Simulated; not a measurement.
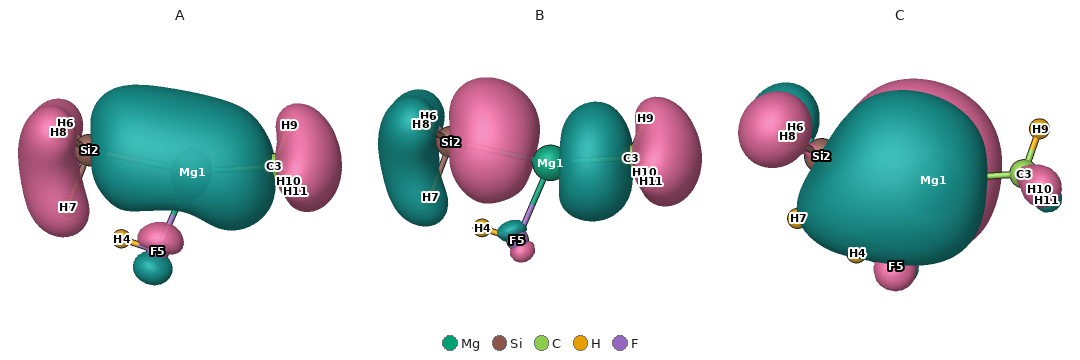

CH7FMgSi. Three frontier orbitals at ±0.06 Å⁻³ᐟ² (teal and pink are the two phases), in no order.

The reactant side of a reaction path; geometry: PBE0-D4/def2-TZVP.

Level of theory: RKS PBE0-D4/def2-TZVPP.

```yaml
atoms:
  - { symbol: Mg, position_ang: [-0.2538, -0.4118, -0.1111] }
  - { symbol: Si, position_ang: [1.3156, 1.1024, 1.3401] }
  - { symbol: C, position_ang: [-1.4127, -1.9799, -0.8311] }
  - { symbol: H, position_ang: [0.4278, 1.8593, -0.7148] }
  - { symbol: F, position_ang: [-0.1529, 1.3854, -1.3167] }
  - { symbol: H, position_ang: [2.7771, 0.8323, 1.4859] }
  - { symbol: H, position_ang: [1.3531, 2.3574, 0.4417] }
  - { symbol: H, position_ang: [0.8721, 1.7088, 2.6307] }
  - { symbol: H, position_ang: [-1.2322, -2.9129, -0.2877] }
  - { symbol: H, position_ang: [-2.4831, -1.7629, -0.7478] }
  - { symbol: H, position_ang: [-1.2111, -2.1781, -1.8892] }
```

### Order the three orbitals by energy and name them.

A is the HOMO−1 (−7.64 eV). By Hirshfeld shares it lies mainly on Mg1 (about 30 %), Si2 (about 25 %) and C3 (about 25 %). B is the HOMO (−6.57 eV). By Hirshfeld shares it lies mainly on C3 (about 35 %), Si2 (about 30 %) and Mg1 (about 15 %). C is the LUMO (−0.73 eV). By Hirshfeld shares it lies mainly on Mg1 (about 55 %) and Si2 (about 25 %).

### What is the HOMO–LUMO gap?

5.84 eV between the orbital energies.

Time and hardware: the PBE0-D4/def2-TZVPP run behind this (11 atoms in its input) took 2.4 s of wall time on 4 threads of Arm Neoverse V1. Launch command: `dft run in.yaml --threads 4 --pin off --events-out ev --progress --plain --max-ram 9574MiB`. The host was shared, so the time is rough. The program was a development build.
